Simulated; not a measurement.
**C₂H₈S: geometry optimisation**

Aim: relax C₂H₈S at this level.

Computed with an electronic-structure code. Level: RKS PBE0-D4/def2-SVPD.

## Step 1: The system as given

11 atoms, charge 0, spin multiplicity 1.

Atoms are counted from 1 here; the program's logs count them from 0.

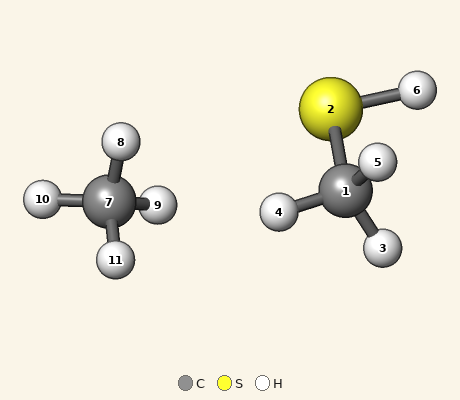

As it starts; carbon grey, sulfur yellow, hydrogen white; atoms are numbered from 1 in the order of the file.

Coordinates:

```xyz
11
C2H8S
C     0.2299   -0.5668   -1.5554
S    -0.5219    1.1002   -1.4585
H    -0.5055   -1.3275   -1.8784
H     0.5615   -0.8093   -0.5294
H     1.1120   -0.5772   -2.2226
H    -0.8274    1.2212   -2.7818
C    -0.0098    0.1911    2.0847
H     0.8200    0.7780    1.6510
H    -0.9164    0.3279    1.4680
H    -0.2077    0.5417    3.1127
H     0.2654   -0.8792    2.1097
```

## Step 2: Relaxation

The input, input.yaml:

```yaml
crystal:
  periodic: [false, false, false]
  atoms:
    - { symbol: C, position_ang: [0.22988, -0.566826, -1.555384] }
    - { symbol: S, position_ang: [-0.521932, 1.100153, -1.458544] }
    - { symbol: H, position_ang: [-0.505519, -1.327494, -1.878428] }
    - { symbol: H, position_ang: [0.561496, -0.80933, -0.52942] }
    - { symbol: H, position_ang: [1.112002, -0.577218, -2.222628] }
    - { symbol: H, position_ang: [-0.827353, 1.221187, -2.781799] }
    - { symbol: C, position_ang: [-0.009849, 0.191076, 2.084687] }
    - { symbol: H, position_ang: [0.820001, 0.778042, 1.650957] }
    - { symbol: H, position_ang: [-0.91639, 0.32788, 1.468032] }
    - { symbol: H, position_ang: [-0.207679, 0.541731, 3.112698] }
    - { symbol: H, position_ang: [0.265443, -0.879202, 2.10973] }
basis:
  gaussian: { orbitals: def2-SVPD }
hamiltonian:
  xc: pbe0
  dispersion: d4
output:
  forces: true
relax:
  f_tol: 0.003
  max_steps: 120
```

Run with:

```console
$ dft run input.yaml --threads 1 --pin off --max-ram 2560MiB --backend cpu --events-out ev --progress --plain --runs-dir out
```

The program printed:

```text
Warning: RAYON_NUM_THREADS=1 ignored (pool sized by the plan → 1); use --threads N
The last accepted step is kept in <dir> (removed where the run ends without a failure and the disk answers)
Engine: dft, x86_64-unknown-linux-gnu
Functional definition: PBE0
  parameter a = 0.25
  parameter kappa = 0.804
  parameter beta = 0.06672455060314922
  exchange = (1 - a)*pbe_x(kappa = kappa, mu = beta*pi^2/3) + a*exact_x
  correlation = pbe_c(beta = beta)
1125 factors; their error is unknown
mean field evaluation 1: about -13022.8356 eV, gradient 4.9e1 eV
mean field evaluation 2: about -13021.3327 eV, gradient 5.2e1 eV
mean field evaluation 4: about -13028.5186 eV, gradient 1.6e0 eV
mean field evaluation 8: about -13028.5909 eV, gradient 2.9e-2 eV
mean field -13028.59094374 eV, -478.7918860863 hartree, gradient 1.5e-5 eV, S^2 0.000000; 0 other end points of the search recorded, 0 dependent functions left out
the calculation of the forces begins
reference -13028.59098583 eV, -478.7918876331 hartree; 18, 18 occupied and 113, 113 virtual orbitals, 1125 factors
relax step   1: F+E_penalty+E_count = -13028.70796453 eV  Δ(F+E_penalty+E_count) = +0.000e0 eV  max|allowed force component| = 3.636e-1 eV/Å  Δτ_max = 0.0000 Å  (25 SCF iters, accepted)
these checks for a lower state are left out or cut short: starts, cluster_reference, orbital_swaps, neighbouring_geometries, increment
1125 factors; their error is unknown
mean field evaluation 16: about -13028.5351 eV, gradient 1.7e0 eV
mean field -13028.60373197 eV, -478.7923560450 hartree, gradient 1.0e-5 eV, S^2 0.000000; 0 other end points of the search recorded, 0 dependent functions left out
the calculation of the forces begins
reference -13028.60377404 eV, -478.7923575913 hartree; 18, 18 occupied and 113, 113 virtual orbitals, 1125 factors
relax step   2: F+E_penalty+E_count = -13028.71989113 eV  Δ(F+E_penalty+E_count) = -1.193e-2 eV  max|allowed force component| = 1.332e-1 eV/Å  Δτ_max = 0.0261 Å  (28 SCF iters, accepted)
these checks for a lower state are left out or cut short: starts, cluster_reference, orbital_swaps, neighbouring_geometries, increment
1125 factors; their error is unknown
mean field -13028.60482903 eV, -478.7923963614 hartree, gradient 1.0e-5 eV, S^2 0.000000; 0 other end points of the search recorded, 0 dependent functions left out
the calculation of the forces begins
reference -13028.60487105 eV, -478.7923979055 hartree; 18, 18 occupied and 113, 113 virtual orbitals, 1125 factors
relax step   3: F+E_penalty+E_count = -13028.72137996 eV  Δ(F+E_penalty+E_count) = -1.489e-3 eV  max|allowed force component| = 4.454e-2 eV/Å  Δτ_max = 0.0137 Å  (29 SCF iters, accepted)
these checks for a lower state are left out or cut short: starts, cluster_reference, orbital_swaps, neighbouring_geometries, increment
1125 factors; their error is unknown
mean field evaluation 32: about -13028.6050 eV, gradient 1.6e-1 eV
mean field -13028.60500623 eV, -478.7924028733 hartree, gradient 1.0e-5 eV, S^2 0.000000; 0 other end points of the search recorded, 0 dependent functions left out
the calculation of the forces begins
reference -13028.60504826 eV, -478.7924044177 hartree; 18, 18 occupied and 113, 113 virtual orbitals, 1125 factors
relax step   4: F+E_penalty+E_count = -13028.72146470 eV  Δ(F+E_penalty+E_count) = -8.474e-5 eV  max|allowed force component| = 1.478e-2 eV/Å  Δτ_max = 0.0075 Å  (28 SCF iters, accepted)
these checks for a lower state are left out or cut short: starts, cluster_reference, orbital_swaps, neighbouring_geometries, increment
1125 factors; their error is unknown
mean field -13028.60508478 eV, -478.7924057598 hartree, gradient 1.1e-5 eV, S^2 0.000000; 0 other end points of the search recorded, 0 dependent functions left out
the calculation of the forces begins
reference -13028.60512680 eV, -478.7924073040 hartree; 18, 18 occupied and 113, 113 virtual orbitals, 1125 factors
relax step   5: F+E_penalty+E_count = -13028.72152656 eV  Δ(F+E_penalty+E_count) = -6.186e-5 eV  max|allowed force component| = 1.923e-2 eV/Å  Δτ_max = 0.0149 Å  (29 SCF iters, accepted)
these checks for a lower state are left out or cut short: starts, cluster_reference, orbital_swaps, neighbouring_geometries, increment
1125 factors; their error is unknown
mean field -13028.60508359 eV, -478.7924057164 hartree, gradient 1.1e-5 eV, S^2 0.000000; 0 other end points of the search recorded, 0 dependent functions left out
the calculation of the forces begins
reference -13028.60512560 eV, -478.7924072600 hartree; 18, 18 occupied and 113, 113 virtual orbitals, 1125 factors
relax step   6: F+E_penalty+E_count = -13028.72157693 eV  Δ(F+E_penalty+E_count) = -5.037e-5 eV  max|allowed force component| = 3.229e-2 eV/Å  Δτ_max = 0.0202 Å  (28 SCF iters, accepted)
these checks for a lower state are left out or cut short: starts, cluster_reference, orbital_swaps, neighbouring_geometries, increment
1125 factors; their error is unknown
mean field -13028.60507651 eV, -478.7924054559 hartree, gradient 1.1e-5 eV, S^2 0.000000; 0 other end points of the search recorded, 0 dependent functions left out
the calculation of the forces begins
reference -13028.60511850 eV, -478.7924069990 hartree; 18, 18 occupied and 113, 113 virtual orbitals, 1125 factors
relax step   7: F+E_penalty+E_count = -13028.72162376 eV  Δ(F+E_penalty+E_count) = -4.683e-5 eV  max|allowed force component| = 3.207e-2 eV/Å  Δτ_max = 0.0234 Å  (27 SCF iters, accepted)
these checks for a lower state are left out or cut short: starts, cluster_reference, orbital_swaps, neighbouring_geometries, increment
1125 factors; their error is unknown
mean field evaluation 64: about -13028.6051 eV, gradient 1.1e-5 eV
mean field -13028.60508333 eV, -478.7924057068 hartree, gradient 1.1e-5 eV, S^2 0.000000; 0 other end points of the search recorded, 0 dependent functions left out
the calculation of the forces begins
reference -13028.60512532 eV, -478.7924072496 hartree; 18, 18 occupied and 113, 113 virtual orbitals, 1125 factors
relax step   8: F+E_penalty+E_count = -13028.72166160 eV  Δ(F+E_penalty+E_count) = -3.784e-5 eV  max|allowed force component| = 2.240e-2 eV/Å  Δτ_max = 0.0132 Å  (29 SCF iters, accepted)
these checks for a lower state are left out or cut short: starts, cluster_reference, orbital_swaps, neighbouring_geometries, increment
1125 factors; their error is unknown
mean field -13028.60507283 eV, -478.7924053209 hartree, gradient 1.1e-5 eV, S^2 0.000000; 0 other end points of the search recorded, 0 dependent functions left out
the calculation of the forces begins
reference -13028.60511480 eV, -478.7924068633 hartree; 18, 18 occupied and 113, 113 virtual orbitals, 1125 factors
relax step   9: F+E_penalty+E_count = -13028.72171365 eV  Δ(F+E_penalty+E_count) = -5.205e-5 eV  max|allowed force component| = 1.241e-2 eV/Å  Δτ_max = 0.0269 Å  (27 SCF iters, accepted)
these checks for a lower state are left out or cut short: starts, cluster_reference, orbital_swaps, neighbouring_geometries, increment
1125 factors; their error is unknown
mean field -13028.60504520 eV, -478.7924043053 hartree, gradient 1.1e-5 eV, S^2 0.000000; 0 other end points of the search recorded, 0 dependent functions left out
the calculation of the forces begins
reference -13028.60508716 eV, -478.7924058475 hartree; 18, 18 occupied and 113, 113 virtual orbitals, 1125 factors
relax step  10: F+E_penalty+E_count = -13028.72173229 eV  Δ(F+E_penalty+E_count) = -1.865e-5 eV  max|allowed force component| = 1.529e-2 eV/Å  Δτ_max = 0.0203 Å  (29 SCF iters, accepted)
these checks for a lower state are left out or cut short: starts, cluster_reference, orbital_swaps, neighbouring_geometries, increment
1125 factors; their error is unknown
mean field -13028.60505820 eV, -478.7924047833 hartree, gradient 1.1e-5 eV, S^2 0.000000; 0 other end points of the search recorded, 0 dependent functions left out
the calculation of the forces begins
reference -13028.60510017 eV, -478.7924063255 hartree; 18, 18 occupied and 113, 113 virtual orbitals, 1125 factors
relax step  11: F+E_penalty+E_count = -13028.72174999 eV  Δ(F+E_penalty+E_count) = -1.770e-5 eV  max|allowed force component| = 1.322e-2 eV/Å  Δτ_max = 0.0066 Å  (29 SCF iters, accepted)
these checks for a lower state are left out or cut short: starts, cluster_reference, orbital_swaps, neighbouring_geometries, increment
1125 factors; their error is unknown
mean field -13028.60505193 eV, -478.7924045529 hartree, gradient 1.1e-5 eV, S^2 0.000000; 0 other end points of the search recorded, 0 dependent functions left out
the calculation of the forces begins
reference -13028.60509390 eV, -478.7924060951 hartree; 18, 18 occupied and 113, 113 virtual orbitals, 1125 factors
relax step  12: F+E_penalty+E_count = -13028.72179360 eV  Δ(F+E_penalty+E_count) = -4.361e-5 eV  max|allowed force component| = 1.044e-2 eV/Å  Δτ_max = 0.0255 Å  (29 SCF iters, accepted)
these checks for a lower state are left out or cut short: starts, cluster_reference, orbital_swaps, neighbouring_geometries, increment
1125 factors; their error is unknown
mean field evaluation 96: about -13028.6050 eV, gradient 4.2e-5 eV
mean field -13028.60503636 eV, -478.7924039805 hartree, gradient 1.1e-5 eV, S^2 0.000000; 0 other end points of the search recorded, 0 dependent functions left out
the calculation of the forces begins
reference -13028.60507832 eV, -478.7924055224 hartree; 18, 18 occupied and 113, 113 virtual orbitals, 1125 factors
relax step  13: F+E_penalty+E_count = -13028.72181999 eV  Δ(F+E_penalty+E_count) = -2.639e-5 eV  max|allowed force component| = 8.228e-3 eV/Å  Δτ_max = 0.0236 Å  (28 SCF iters, accepted)
these checks for a lower state are left out or cut short: starts, cluster_reference, orbital_swaps, neighbouring_geometries, increment
1125 factors; their error is unknown
mean field -13028.60503051 eV, -478.7924037657 hartree, gradient 1.2e-5 eV, S^2 0.000000; 0 other end points of the search recorded, 0 dependent functions left out
the calculation of the forces begins
reference -13028.60507248 eV, -478.7924053079 hartree; 18, 18 occupied and 113, 113 virtual orbitals, 1125 factors
relax step  14: F+E_penalty+E_count = -13028.72183180 eV  Δ(F+E_penalty+E_count) = -1.181e-5 eV  max|allowed force component| = 1.442e-2 eV/Å  Δτ_max = 0.0245 Å  (29 SCF iters, accepted)
these checks for a lower state are left out or cut short: starts, cluster_reference, orbital_swaps, neighbouring_geometries, increment
1125 factors; their error is unknown
mean field -13028.60504326 eV, -478.7924042343 hartree, gradient 1.7e-5 eV, S^2 0.000000; 0 other end points of the search recorded, 0 dependent functions left out
the calculation of the forces begins
reference -13028.60508523 eV, -478.7924057764 hartree; 18, 18 occupied and 113, 113 virtual orbitals, 1125 factors
relax step  15: F+E_penalty+E_count = -13028.72183993 eV  Δ(F+E_penalty+E_count) = -8.134e-6 eV  max|allowed force component| = 4.293e-3 eV/Å  Δτ_max = 0.0023 Å  (22 SCF iters, accepted)
these checks for a lower state are left out or cut short: starts, cluster_reference, orbital_swaps, neighbouring_geometries, increment
1125 factors; their error is unknown
mean field -13028.60504019 eV, -478.7924041214 hartree, gradient 1.2e-5 eV, S^2 0.000000; 0 other end points of the search recorded, 0 dependent functions left out
the calculation of the forces begins
reference -13028.60508216 eV, -478.7924056635 hartree; 18, 18 occupied and 113, 113 virtual orbitals, 1125 factors
relax step  16: F+E_penalty+E_count = -13028.72184577 eV  Δ(F+E_penalty+E_count) = -5.839e-6 eV  max|allowed force component| = 2.866e-3 eV/Å  Δτ_max = 0.0106 Å  (29 SCF iters, accepted)
these checks for a lower state are left out or cut short: starts, cluster_reference, orbital_swaps, neighbouring_geometries, increment
1125 factors; their error is unknown
mean field -13028.60503028 eV, -478.7924037572 hartree, gradient 1.2e-5 eV, S^2 0.000000; 0 other end points of the search recorded, 0 dependent functions left out
the calculation of the forces begins
reference -13028.60507225 eV, -478.7924052994 hartree; 18, 18 occupied and 113, 113 virtual orbitals, 1125 factors
relax step  17: F+E_penalty+E_count = -13028.72185011 eV  Δ(F+E_penalty+E_count) = -4.335e-6 eV  max|allowed force component| = 4.814e-3 eV/Å  Δτ_max = 0.0165 Å  (29 SCF iters, accepted)
these checks for a lower state are left out or cut short: starts, cluster_reference, orbital_swaps, neighbouring_geometries, increment
1125 factors; their error is unknown
mean field evaluation 128: about -13028.5406 eV, gradient 3.9e-4 eV
mean field -13028.60502930 eV, -478.7924037212 hartree, gradient 1.2e-5 eV, S^2 0.000000; 0 other end points of the search recorded, 0 dependent functions left out
the calculation of the forces begins
reference -13028.60507127 eV, -478.7924052634 hartree; 18, 18 occupied and 113, 113 virtual orbitals, 1125 factors
relax step  18: F+E_penalty+E_count = -13028.72185172 eV  Δ(F+E_penalty+E_count) = -1.616e-6 eV  max|allowed force component| = 3.610e-3 eV/Å  Δτ_max = 0.0063 Å  (29 SCF iters, accepted)
these checks for a lower state are left out or cut short: starts, cluster_reference, orbital_swaps, neighbouring_geometries, increment
1125 factors; their error is unknown
mean field -13028.60502961 eV, -478.7924037324 hartree, gradient 1.2e-5 eV, S^2 0.000000; 0 other end points of the search recorded, 0 dependent functions left out
the calculation of the forces begins
reference -13028.60507157 eV, -478.7924052747 hartree; 18, 18 occupied and 113, 113 virtual orbitals, 1125 factors
relax step  19: F+E_penalty+E_count = -13028.72185297 eV  Δ(F+E_penalty+E_count) = -1.248e-6 eV  max|allowed force component| = 1.166e-3 eV/Å  Δτ_max = 0.0066 Å  (29 SCF iters, accepted)
these checks for a lower state are left out or cut short: starts, cluster_reference, orbital_swaps, neighbouring_geometries, increment
1125 factors; their error is unknown
mean field -13028.60502825 eV, -478.7924036826 hartree, gradient 1.2e-5 eV, S^2 0.000000; 0 other end points of the search recorded, 0 dependent functions left out
the calculation of the forces begins
reference -13028.60507022 eV, -478.7924052248 hartree; 18, 18 occupied and 113, 113 virtual orbitals, 1125 factors
relax step  20: F+E_penalty+E_count = -13028.72185328 eV  Δ(F+E_penalty+E_count) = -3.128e-7 eV  max|allowed force component| = 4.174e-4 eV/Å  Δτ_max = 0.0049 Å  (30 SCF iters, accepted)
1125 factors; their error is unknown
mean field evaluation 160: about -13028.6050 eV, gradient 1.5e-3 eV
mean field -13028.60502825 eV, -478.7924036826 hartree, gradient 1.2e-5 eV, S^2 0.000000; 1 other end points of the search recorded, 0 dependent functions left out
the calculation of the forces begins
reference -13028.60507022 eV, -478.7924052248 hartree; 18, 18 occupied and 113, 113 virtual orbitals, 1125 factors
Total energy: -13028.72189525 eV, -478.7966984656 hartree
Atom 0 at     0.188687    -0.585145    -1.564519 Å, force     0.000072     0.000028    -0.000009 eV/Å
Atom 1 at    -0.527440     1.077947    -1.454133 Å, force     0.000010    -0.000001    -0.000070 eV/Å
Atom 2 at    -0.506346    -1.294158    -2.031511 Å, force    -0.000018     0.000010    -0.000013 eV/Å
Atom 3 at     0.373774    -0.907105    -0.532465 Å, force    -0.000035    -0.000019     0.000032 eV/Å
Atom 4 at     1.143938    -0.578696    -2.104253 Å, force    -0.000016    -0.000024     0.000015 eV/Å
Atom 5 at    -0.676990     1.288445    -2.779839 Å, force    -0.000027     0.000003     0.000042 eV/Å
Atom 6 at     0.001289     0.198706     2.092609 Å, force     0.000146    -0.000158    -0.000370 eV/Å
Atom 7 at     0.673693     0.856332     1.527507 Å, force    -0.000226    -0.000256     0.000195 eV/Å
Atom 8 at    -0.973854     0.159257     1.591160 Å, force     0.000306     0.000000     0.000174 eV/Å
Atom 9 at    -0.126864     0.594377     3.106965 Å, force    -0.000057    -0.000002     0.000055 eV/Å
Atom 10 at     0.430212    -0.809960     2.148381 Å, force    -0.000154     0.000417    -0.000052 eV/Å
Dipole moment:     0.101859    -0.250779    -0.154637 e Å
```

Run time: 4.5 min. Hardware: 1 thread of Intel Xeon at 2.50GHz (Skylake/Cascade Lake), shared host; peak memory 0.26 GiB.

The steps of the relaxation:

```csv
step,energy from step 1 (eV),largest force component (eV/Å)
1,0.0000,0.3636
2,-0.0119,0.1332
3,-0.0134,0.0445
4,-0.0135,0.0148
5,-0.0136,0.0192
6,-0.0136,0.0323
7,-0.0137,0.0321
8,-0.0137,0.0224
9,-0.0137,0.0124
10,-0.0138,0.0153
11,-0.0138,0.0132
12,-0.0138,0.0104
13,-0.0139,0.0082
14,-0.0139,0.0144
15,-0.0139,0.0043
16,-0.0139,0.0029
17,-0.0139,0.0048
18,-0.0139,0.0036
19,-0.0139,0.0012
20,-0.0139,0.0004
```

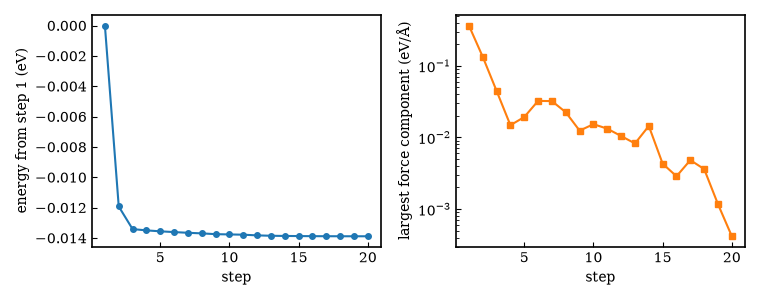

Energy and largest force along the relaxation.

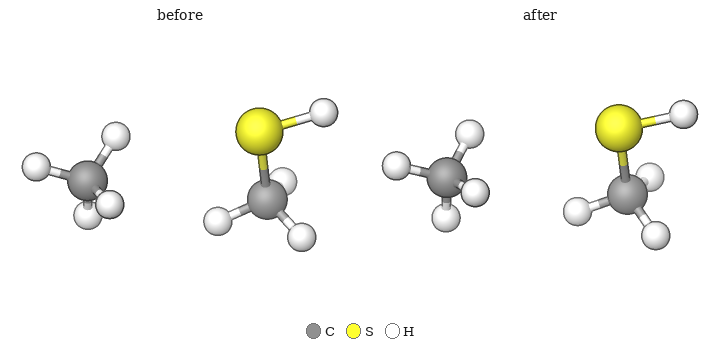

The geometry before (left) and after (right).

Bonds that changed most:

```csv
bond,before (Å),after (Å),change (Å)
C1–S2,1.831,1.814,-0.017
S2–H6,1.363,1.351,-0.013
C1–H3,1.106,1.097,-0.009
C1–H5,1.106,1.097,-0.009
C1–H4,1.105,1.097,-0.008
C7–H11,1.105,1.097,-0.008
C7–H8,1.105,1.097,-0.008
C7–H10,1.104,1.096,-0.008
```

## Step 3: Outcome

| quantity | value |
| --- | --- |
| energy gained | 0.0139 eV |
| root mean square move | 0.150 Å |
| dipole moment | 1.50 D |

**Reading.** Bond lengths: C1–S2 1.814 Å, C1–H3 1.097 Å, C1–H4 1.097 Å, C1–H5 1.097 Å, S2–H6 1.351 Å, C7–H8 1.097 Å, C7–H9 1.097 Å, C7–H10 1.096 Å, C7–H11 1.097 Å. Angles: S2–C1–H3 111.6°, S2–C1–H4 106.2°, S2–C1–H5 111.6°, H3–C1–H4 108.5°, H3–C1–H5 110.2°, H4–C1–H5 108.5°, C1–S2–H6 97.3°, H8–C7–H9 109.3°, H8–C7–H10 109.4°, H8–C7–H11 109.7°, H9–C7–H10 109.4°, H9–C7–H11 109.7°, H10–C7–H11 109.3°. No frequencies were computed here.
